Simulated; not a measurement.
# 1T-CrO₂ monolayer from above and from the side

1T-CrO₂ monolayer; a = 2.882 Å in the plane. The picture shows the structure after relaxing cell and atoms with PBE with D3(BJ) dispersion.

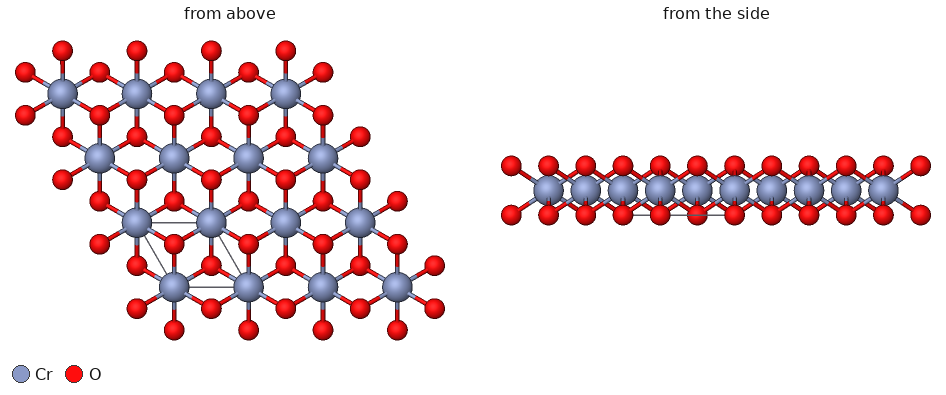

From bottom to top the planes hold O, Cr, O, and the layer measures 1.91 Å from the lowest to the highest nuclei. Around each Cr lie six O, at the corners of a distorted octahedron, 1.92 Å away. Seen from above, the upper and lower neighbours of Cr show at different places, turned by about 60°, which tells the octahedron from a prism.

Run time: 42 s on 2 threads of Arm Neoverse V2, shared host (cell relaxation, PBE-D3(BJ), spin-polarised, CrO2, 3 atoms, k-mesh 12×12×1, cutoff 420 eV).
